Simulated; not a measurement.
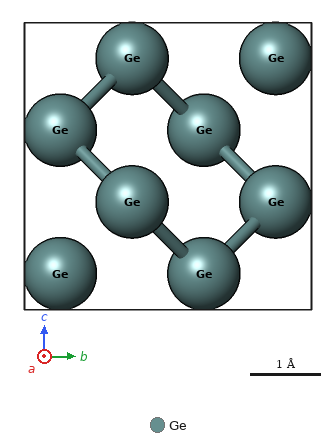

The input geometry (ball-and-stick view of the cell 4 times as large as that of the calculation, set on its symmetry axes, along the a axis). An atom can appear more than once, as a periodic image. Near neighbours in the periodic cell (some may lie outside the picture): Ge has 4 Ge at 1.79 Å.

# Single-point calculation of Ge

The run: single-point calculation of Ge (2 atoms in the cell). Method and program: DFT, LDA, all-electron LAPW.

The input:
```yaml
crystal:
  lattice:
    - [0.0, 2.0711916755, 2.0711916755]
    - [2.0711916755, 0.0, 2.0711916755]
    - [2.0711916755, 2.0711916755, 0.0]
  atoms:
    - { symbol: Ge, position: [-0.125, -0.125, -0.125] }
    - { symbol: Ge, position: [0.125, 0.125, 0.125] }
  symmetry: { detect: false }
kpoints:
  mp_grid: { grid: [13, 13, 13] }
  band_path:
    path:
      - [0.0, 0.0, 0.0]
      - [0.5, 0.0, 0.5]
      - [0.625, 0.25, 0.625]
      - [0.375, 0.375, 0.75]
      - [0.0, 0.0, 0.0]
      - [0.5, 0.5, 0.5]
      - [0.5, 0.25, 0.75]
      - [0.5, 0.0, 0.5]
    npoints: 8
scf:
  occupations: { method: fermi_dirac, width: 0.05 }
hamiltonian:
  xc: lda
  pseudopotentials: { kind: all_electron, lapw: { basis_error: 0.001 } }
output:
  forces: true
  stress: true
  eigenvalues: true
  populations: true
```

Machine: 1 thread of Arm Neoverse V1, 112 GiB of memory available, shared host.

Launched with:
```bash
dft run input.yaml --threads 1 --pin off --max-ram 2048MiB --backend cpu --events-out ev --progress --plain --runs-dir out
```

Output:
```
Ge: projections on atomic orbitals take those of the free atom 1s2 2s2 2p6 3s2 3p6 3d10 4s2 4p2, of charge +0.00 (hamiltonian.pseudopotentials.projection_atoms)
LAPW: plane waves up to 13.254 Å⁻¹, error target 1.0e-3 eV per atom; small_component_spin mean_spin; Ge in spheres of 0.897 Å, 22 of its electrons in bands, Dirac shells [] (how accurate: hamiltonian.pseudopotentials.lapw.basis_error, Limitations)
Engine: dft, aarch64-unknown-linux-gnu
Pseudopotentials: kind: all_electron
Pseudopotential: Ge, LAPW, valence charge 22, lapw/all_electron/scalar/gaussian/Ge, Koelling and Harmon's equation, gaussian nucleus
Functional definition: SPW92
  exchange = slater_x
  correlation = pw_c
Error: memory limit exceeded: the `scf loop` phase needs 3.19 GiB against the run's memory maximum of 2.00 GiB; largest carriers: full-potential basis 1.50 GiB, full-potential states 0.80 GiB, wavefunctions 0.47 GiB, unmodelled-tail allowance 0.28 GiB, full-potential band sums 0.05 GiB; a smaller basis.ecutwfc or, where none is typed, a larger hamiltonian.pseudopotentials.lapw.basis_error lowers the `full-potential` rows, and so do fewer k-points and bands; a later phase of this entry needs more than this one; a spill directory would not be enough: with 1099 of 1099 wavefunction blocks spilled the largest phase would still need 2.73 GiB
with nothing else changed it takes a maximum of at least 3.19 GiB, with nothing to spare, and 3.51 GiB leaves up to a tenth: --max-ram 3.51GiB where that set the maximum, else more of the term that did, and with no share typed, where 3.51 GiB is over 0.88 of the host's memory or its container's limit, a share of 0.88 or more that holds the maximum too (--max-ram-frac F), where one does; The budget is ten elevenths of this run's memory maximum, which was set by `override`, `--max-ram`. Only more of that lifts it, as far as the next of its terms, where there is one: `probe`, the memory found free on the host or within its container's limit (plus what this process already holds); `hard-limit-fraction`, `--max-ram-frac`'s share of the host's memory or its container's limit, at most the whole. Or run on fewer --threads (every phase holds memory for each worker), or reduce the deck (k-points, bands, cutoff, basis.xc_grid; a resume cannot: its deck is fixed); --dry-run prints the memory plan (there is none under scf.eigensolver.kind: dense, nor of a phonons: deck that is refused for the q-mesh of its integrals; under relax.cell it leaves out what runs after the relaxation; the manual's page Python interface lists what else it leaves out, under The engine at run.memory_plan())
```

What the run reported:

| quantity | value |
| --- | --- |
| outcome | refused by the program |
| space group (tolerance 0.01 Å) | Fd-3m (227) |

What went wrong:

Settings chosen away from the usual ones: crystal.symmetry = {"detect": false}. The program refused the input: “memory limit exceeded: the `scf loop` phase needs 3.19 GiB against the run's memory maximum of 2.00 GiB; largest carriers: full-potential basis 1.50 GiB, full-potential states 0.80 GiB, wavefunctions 0.47 GiB, unmodelled-tail allowance 0.28 GiB, full-potential band sums 0.05 GiB …”

Timing: the run behind this (2 atoms in its input) lasted 2.6 s of wall time on one thread of Arm Neoverse V1. The machine was shared, so the time is rough. The program was a development build.
